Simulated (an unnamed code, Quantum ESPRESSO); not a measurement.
# F-CC-F chair, 1 layer: the dipole at a withheld member of a series

Method. Quantum ESPRESSO 7.5, PBE, GBRV ultrasoft. Cell and atoms are relaxed without a field with a D3(BJ) correction and then held. Sawtooth field with dipole correction, 17 Å of vacuum in the starting cell, Fermi-Dirac smearing of 0.002 Ry; bands along a path at each field. The series steps the field along the normal.

```tsv
field along the normal	dipole (e Å)
0 V/Å	0.0000
0.05 V/Å	0.0056
0.1 V/Å	0.0112
0.2 V/Å	0.0224
0.4 V/Å	0.0449
```

**Question.** What is the dipole at 0.3 V/Å?

**Fit.** The rows at 0.2 V/Å and 0.4 V/Å give a slope of (0.0449 − (0.0224))/(0.4 − (0.2)) = 0.1125, so a straight line gives 0.0336 e Å. A parabola through these and the row at 0.1 V/Å gives 0.0336 e Å.

**The withheld run.** 0.0337 e Å. The line misses by −0.0001 and the parabola by −0.0001 e Å. Both misses are under 5 % of the step from the nearer row.

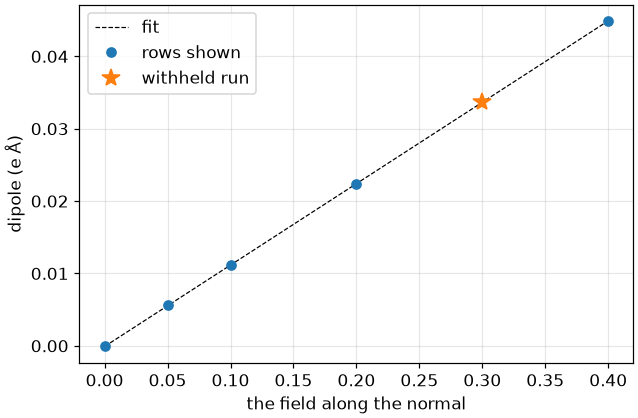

The rows shown, the fit and the withheld run.

**Limits.** Ions are held; semilocal gaps are too small; in strong fields empty levels can belong to the vacuum; one stacking. Members without a usable value, or on the other side of zero field or charge, are not listed.

Wall times in the study that this comes from, which may hold more runs than are used here (PBE, CF, 4 atoms), all on 4 MPI ranks of Intel Xeon Platinum 8488C (Sapphire Rapids), shared host:

| program | run | k-mesh | cutoff | runs | wall time |
| --- | --- | --- | --- | --- | --- |
| Quantum ESPRESSO's pw.x | SCF | 12×12×1 | 40 Ry | 11 | 9.5 to 12 s each |
| Quantum ESPRESSO's pp.x | post-processing | – | – | 11 | 1.3 to 1.4 s each |
| Quantum ESPRESSO's pw.x | bands at fixed density | – | 40 Ry | 11 | 4.8 to 5.4 s each |

Each time is that of one step. Some steps read the files of earlier runs, which need not all be listed here.

[Logs are printed without paths, hosts, clocks, repeated set-up lines and the standing remarks that a program may print on its own settings, such as how far it seeks lower states.]
